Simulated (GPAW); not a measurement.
**2H-CrSe2 monolayer: simulated STM images**

Aim: Tersoff-Hamann images of 2H-CrSe2 monolayer at several biases.

Method: GPAW, PAW setups; layer in a repeated cell with vacuum, relaxation of atoms and in-plane cell, in the first sound run; inputs show where later runs differ, in GPAW 26.7.0.

## Step 1: The starting structure

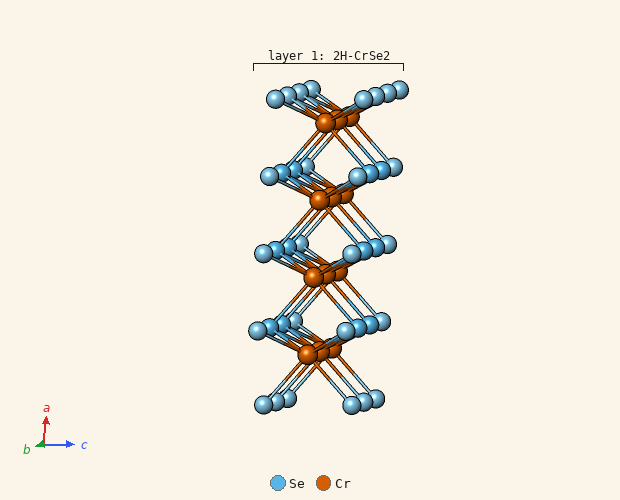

The starting structure, seen from the side, with the c axis across the page (selenium blue, chromium orange). 3×2×1 cells are drawn. Some periodic images of atoms are drawn too.

The cell holds 3 atoms: 2 Se and 1 Cr. Cell: a = 3.210 Å, b = 3.210 Å, c = 17.269 Å, α = 90.0°, β = 90.0°, γ = 120.0°. Vacuum lies along c.

## Step 2: Relaxing the atoms

Forces are removed first; all later runs use this geometry.

Contents of run.py:

```python
import json
import numpy as np
from ase import Atoms
from ase.filters import FrechetCellFilter
from ase.optimize import BFGS
from gpaw import GPAW, PW

slab = Atoms(
    ['Se', 'Cr', 'Se'],
    positions=[
        [-0.00000, 1.85329, 7.00000],
        [0.00000, 0.00000, 8.63436],
        [-0.00000, 1.85329, 10.26873]],
    cell=[[3.21, 0.0, 0.0], [-1.605, 2.77994, 0.0], [0.0, 0.0, 17.2687]],
    pbc=[True, True, True])

slab.calc = GPAW(mode=PW(600), xc='PBE', kpts={'size': (12, 12, 1), 'gamma': True},
                 occupations={'name': 'fermi-dirac', 'width': 0.05}, nbands='160%',
                 convergence={'density': 1e-05}, maxiter=200,
                 symmetry={'tolerance': 1e-3}, txt='slab.txt')
result = {}
# The in-plane cell is free; stress needs a cell that repeats along all three vectors
path = []
opt = BFGS(FrechetCellFilter(slab, mask=[1, 1, 0, 0, 0, 1]), maxstep=0.2)
opt.attach(lambda: path.append((slab.get_potential_energy(), slab.positions.tolist(), slab.get_forces().tolist())))
result['relaxed'] = bool(opt.run(fmax=0.02, steps=45))
result['path'] = path
result['cell'] = slab.cell.tolist()
print('in-plane lattice', slab.cell.cellpar().round(4)[[0, 1, 5]])
energy = slab.get_potential_energy()
fermi = slab.calc.get_fermi_level()
v = slab.calc.get_electrostatic_potential().mean((0, 1)) - fermi
n = slab.calc.get_pseudo_density().mean((0, 1))
L = slab.cell[2, 2]
z = np.arange(len(v)) * L / len(v)
low, high = slab.positions[:, 2].min(), slab.positions[:, 2].max()
below, above = np.interp([low - 4.8, high + 4.8], z, v)
slopes = [np.interp(x, z, np.gradient(v, z)) for x in (low - 4.8, high + 4.8)]
eps = np.array([[slab.calc.get_eigenvalues(k, s) for k in range(len(slab.calc.get_ibz_k_points()))]
                for s in range(slab.calc.get_number_of_spins())]) - fermi
top, bottom = eps[eps < 0].max(), eps[eps > 0].min()
dipole = slab.get_dipole_moment()[2]
print(f'energy {energy:.4f} eV, Fermi level {fermi:.4f} eV, dipole {dipole:.5f} e A')
print(f'potential 4.8 A off the faces, from the Fermi level: lower {below:.4f} eV, upper {above:.4f} eV')
print(f'slope of the potential there: lower {slopes[0]:.5f}, upper {slopes[1]:.5f} eV/A')
print(f'nearest levels on the mesh: {top:.4f} and {bottom:.4f} eV')
print('magnetic moment', round(slab.get_magnetic_moment(), 3))
result.update(energy=energy, fermi=fermi, dipole=dipole, below=below, above=above, slopes=slopes, edges=[top, bottom],
              z=z.tolist(), v=v.tolist(), n=n.tolist(), positions=slab.positions.tolist(),
              forces=slab.get_forces(apply_constraint=False).tolist(), moments=slab.get_magnetic_moments().tolist())
json.dump(result, open('result.json', 'w'))
```

Command:

```sh
$ OMP_NUM_THREADS=1 OPENBLAS_NUM_THREADS=1 python run.py
```

What it wrote:

```text
Step          Energy          fmax
BFGS:    0      -17.767206        0.841483
BFGS:    1      -17.786959        0.672825
BFGS:    2      -17.817400        0.139544
BFGS:    3      -17.818123        0.097375
BFGS:    4      -17.818698        0.067905
BFGS:    5      -17.819821        0.047067
BFGS:    6      -17.820074        0.018846
in-plane lattice [  3.2102   3.2102 120.    ]
energy -17.8201 eV, Fermi level -0.3168 eV, dipole 0.00050 e A
potential 4.8 A off the faces, from the Fermi level: lower 4.9027 eV, upper 4.9013 eV
slope of the potential there: lower 0.00012, upper 0.00051 eV/A
nearest levels on the mesh: -0.3716 and 0.3703 eV
magnetic moment 0.0
```

Elapsed: 2 min, on 1 thread of Intel Xeon Platinum 8488C (Sapphire Rapids), shared host; peak memory 0.31 GiB.

This run has no spin polarisation, although Cr can carry a moment.

Numbers from this step:

- dipole along the normal: 4.97e-4 e·Å
- levels nearest the Fermi level on the mesh: -0.3716, 0.3703 eV from the Fermi level

Table of electrostatic potential energy of an electron (without an applied field's), less the Fermi level, planar mean by z:

| z (Å) | electrostatic potential energy of an electron (without an applied field's), less the Fermi level, planar mean (eV) |
| --- | --- |
| 0 | 4.90 |
| 1 | 4.90 |
| 2 | 4.90 |
| 3 | 4.90 |
| 4 | 4.90 |
| 5 | 4.78 |
| 6 | 2.44 |
| 7 | -21.6 |
| 8 | -5.37 |
| 9 | -9.35 |
| 10 | -18.2 |
| 11 | -0.510 |
| 12 | 4.62 |
| 13 | 4.89 |
| 14 | 4.90 |
| 15 | 4.90 |
| 16 | 4.90 |
| 17 | 4.90 |

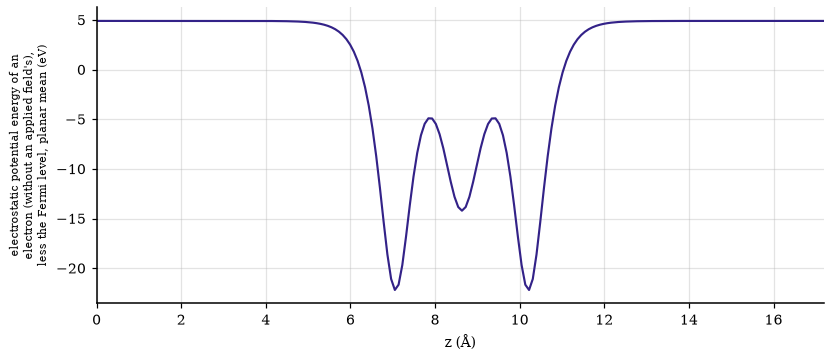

Electrostatic potential energy of an electron (without an applied field's), less the Fermi level, planar mean, plotted against z.

The pseudo valence density, planar mean oscillates, so the rows of the table below give means over windows of 0.97 Å about each position, cut where the curve ends. Its maxima inside the range that stand out by 2 % of the span (Å: e/Å³): 6.70: 0.402, 7.58: 0.473, 8.63: 0.545, 9.69: 0.473, 10.57: 0.402. Its minima: 7.05: 0.219, 8.11: 0.393, 9.16: 0.393, 10.22: 0.219.

Pseudo valence density, planar mean against z; means over each step:

| z (Å) | pseudo valence density, planar mean (e/Å³) |
| --- | --- |
| 2.43 | 5.2e-6 |
| 3.40 | 7.9e-5 |
| 4.37 | 0.00135 |
| 5.34 | 0.0236 |
| 6.31 | 0.246 |
| 7.28 | 0.369 |
| 8.25 | 0.451 |
| 9.21 | 0.437 |
| 10.19 | 0.353 |
| 11.16 | 0.184 |
| 12.12 | 0.0134 |
| 13.10 | 7.7e-4 |
| 14.07 | 4.6e-5 |

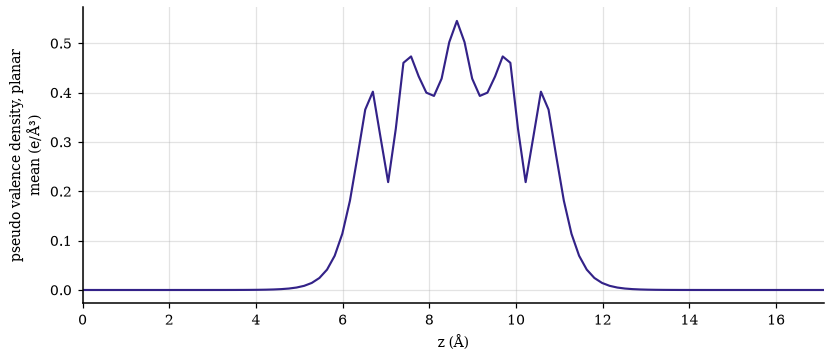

Pseudo valence density, planar mean against z.

The relaxation lowered the energy of the cell by 0.0529 eV (energies extrapolated to zero smearing; the optimiser's log prints free energies). The largest force left on a free atom is 0.019 eV/Å.

## Step 3: Plane waves, PBE

The work function is the vacuum plateau of the electrostatic potential less the Fermi level; a dipole layer lets the two faces have plateaus of their own.

This step: GPAW, PAW setups; slab in vacuum (GPAW 26.7.0).

The cell differs from the one that the last finished run ended in (c 17.269 → 17.149 Å).

Contents of run.py:

```python
import json
import numpy as np
from ase import Atoms
from ase.dft.stm import STM
from gpaw import GPAW, PW

slab = Atoms(
    ['Se', 'Cr', 'Se'],
    positions=[
        [0.00000, 1.85339, 7.00000],
        [-0.00000, 0.00000, 8.57473],
        [0.00000, 1.85339, 10.14948]],
    cell=[[3.21017, -0.0, 0.0], [-1.60508, 2.78008, 0.0], [0.0, 0.0, 17.1495]],
    pbc=[True, True, False])

slab.calc = GPAW(mode=PW(400), xc='PBE', kpts={'size': (12, 12, 1), 'gamma': True},
                 occupations={'name': 'fermi-dirac', 'width': 0.05}, nbands='160%',
                 convergence={'density': 1e-05}, maxiter=200,
                 poissonsolver={'dipolelayer': 'xy'},
                 symmetry={'tolerance': 1e-3}, txt='slab.txt')
result = {}
energy = slab.get_potential_energy()
fermi = slab.calc.get_fermi_level()
v = slab.calc.get_electrostatic_potential().mean((0, 1)) - fermi
n = slab.calc.get_pseudo_density().mean((0, 1))
L = slab.cell[2, 2]
z = np.arange(len(v)) * L / len(v)
low, high = slab.positions[:, 2].min(), slab.positions[:, 2].max()
below, above = np.interp([low - 4.8, high + 4.8], z, v)
slopes = [np.interp(x, z, np.gradient(v, z)) for x in (low - 4.8, high + 4.8)]
eps = np.array([[slab.calc.get_eigenvalues(k, s) for k in range(len(slab.calc.get_ibz_k_points()))]
                for s in range(slab.calc.get_number_of_spins())]) - fermi
top, bottom = eps[eps < 0].max(), eps[eps > 0].min()
dipole = slab.get_dipole_moment()[2]
print(f'energy {energy:.4f} eV, Fermi level {fermi:.4f} eV, dipole {dipole:.5f} e A')
print(f'potential 4.8 A off the faces, from the Fermi level: lower {below:.4f} eV, upper {above:.4f} eV')
print(f'slope of the potential there: lower {slopes[0]:.5f}, upper {slopes[1]:.5f} eV/A')
print(f'nearest levels on the mesh: {top:.4f} and {bottom:.4f} eV')
print('magnetic moment', round(slab.get_magnetic_moment(), 3))
result.update(energy=energy, fermi=fermi, dipole=dipole, below=below, above=above, slopes=slopes, edges=[top, bottom],
              z=z.tolist(), v=v.tolist(), n=n.tolist(), positions=slab.positions.tolist(),
              forces=slab.get_forces(apply_constraint=False).tolist(), moments=slab.get_magnetic_moments().tolist())

# Images need the states of the whole zone, up to time reversal
slab.calc = slab.calc.fixed_density(symmetry={'point_group': False}, txt='states.txt', nbands='250%',
                                    convergence={'bands': 'CBM+1.8'})
stm = STM(slab)
result['stm'] = []
for bias in [-2.0, -1.0, 1.5]:
    height = high + 4.0
    current = stm.get_averaged_current(bias, height)
    x, y, h = stm.scan(bias, current)
    i, f = divmod(height / L * stm.ldos.shape[2], 1)
    I = abs((1 - f) * stm.ldos[:, :, int(i)] + f * stm.ldos[:, :, int(i) + 1])
    print(f'bias {bias} V: mean current at 4.0 A {current:.4e}, corrugation {np.ptp(h):.4f} A')
    result['stm'].append(dict(bias=bias, current=current, h=(h - high).tolist(), I=I.tolist()))
json.dump(result, open('result.json', 'w'))
```

What it wrote:

```text
energy -17.7679 eV, Fermi level -0.2849 eV, dipole 0.00002 e A
potential 4.8 A off the faces, from the Fermi level: lower 4.9001 eV, upper 4.9051 eV
slope of the potential there: lower -0.00023, upper 0.00023 eV/A
nearest levels on the mesh: -0.3715 and 0.3703 eV
magnetic moment 0.0
bias -2.0 V: mean current at 4.0 A 6.9873e-06, corrugation 0.1875 A
bias -1.0 V: mean current at 4.0 A 2.3023e-06, corrugation 0.0971 A
bias 1.5 V: mean current at 4.0 A 1.7790e-05, corrugation 0.0312 A
```

The job ended after 58 s (1 thread; peak memory 0.31 GiB).

This step gave:

```
dipole along the normal                    : 2.28e-5 e·Å
levels nearest the Fermi level on the mesh : -0.3715, 0.3703 eV from the Fermi level
upper work function                        : 4.905 eV
lower work function                        : 4.900 eV
corrugation -2                             : 0.1875 Å
corrugation -1                             : 0.09713 Å
corrugation 1.5                            : 0.03116 Å
upper ionisation energy                    : 5.277 eV
```

The electrostatic potential energy of an electron (without an applied field's), less the Fermi level, planar mean by z:

| z (Å) | electrostatic potential energy of an electron (without an applied field's), less the Fermi level, planar mean (eV) |
| --- | --- |
| 0 | 4.90 |
| 2 | 4.90 |
| 4 | 4.89 |
| 6 | 1.97 |
| 8 | -5.99 |
| 10 | -19.9 |
| 12 | 4.67 |
| 14 | 4.90 |
| 16 | 4.91 |

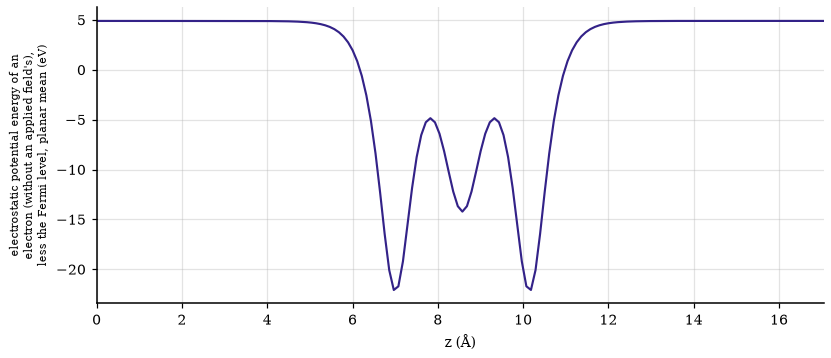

Electrostatic potential energy of an electron (without an applied field's), less the Fermi level, planar mean against z.

The pseudo valence density, planar mean oscillates, so the rows of the table below give means over windows of 1 Å about each position, cut where the curve ends. Its maxima inside the range that stand out by 2 % of the span (Å: e/Å³): 6.6: 0.401, 7.5: 0.476, 8.6: 0.545, 9.6: 0.476, 10.5: 0.401. Its minima: 7.1: 0.249, 7.9: 0.394, 9.2: 0.394, 10.1: 0.249.

The pseudo valence density, planar mean by z; means over each step:

| z (Å) | pseudo valence density, planar mean (e/Å³) |
| --- | --- |
| 3 | 3.2e-5 |
| 4 | 5.5e-4 |
| 5 | 0.0111 |
| 6 | 0.167 |
| 7 | 0.352 |
| 8 | 0.440 |
| 9 | 0.449 |
| 10 | 0.363 |
| 11 | 0.216 |
| 12 | 0.0175 |
| 13 | 8.8e-4 |
| 14 | 4.8e-5 |

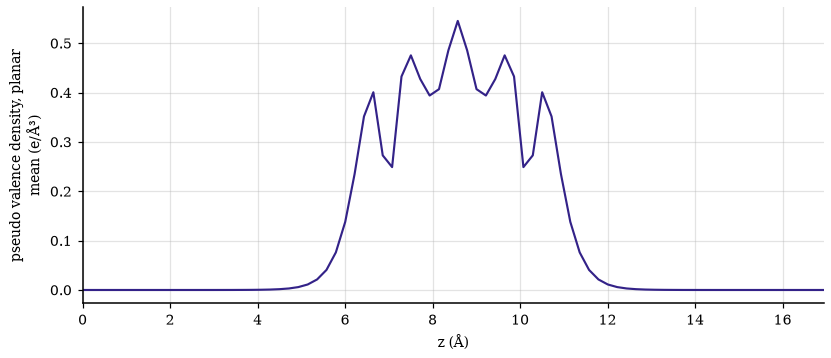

Pseudo valence density, planar mean against z.

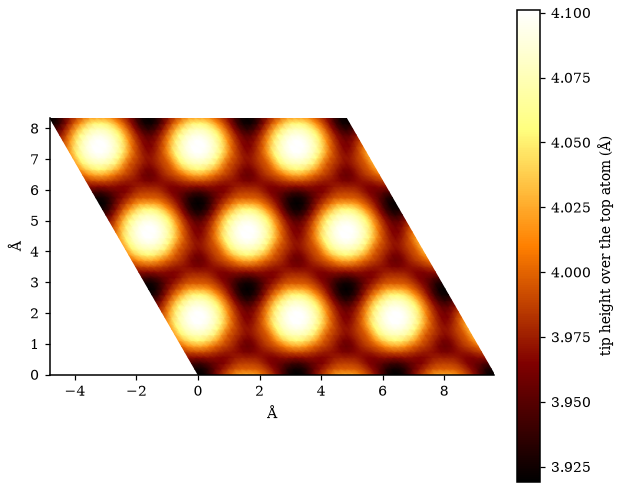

Tip height over the top atom over a1 and a2. Sample bias -2 V, constant current at the mean current 4.0 Å over the top atom. The cell is repeated, with its origin at the lower left corner.

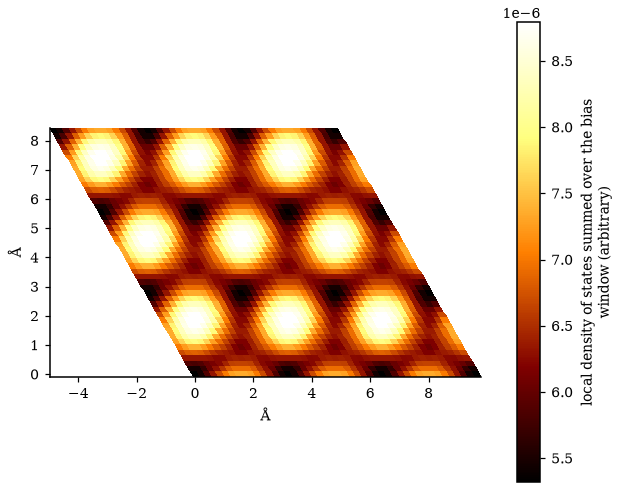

Local density of states summed over the bias window over a1 and a2. Sample bias -2 V, constant height 4.0 Å over the top atom. The cell is repeated, with its origin at the lower left corner.

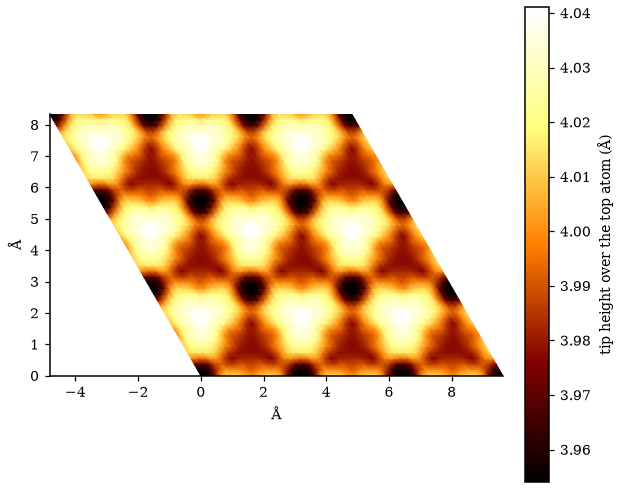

Tip height over the top atom over a1 and a2. Sample bias -1 V, constant current at the mean current 4.0 Å over the top atom. The cell is repeated, with its origin at the lower left corner.

(Part 1 of 2 ends here.)

[Logs are printed without paths, hosts, clocks, repeated set-up lines and the standing remarks that a program may print on its own settings, such as how far it seeks lower states.]

[Hosts, paths, dates, database ids (printed as entryN), source tags and the programs' standing remarks are cut or masked in the printed files.]
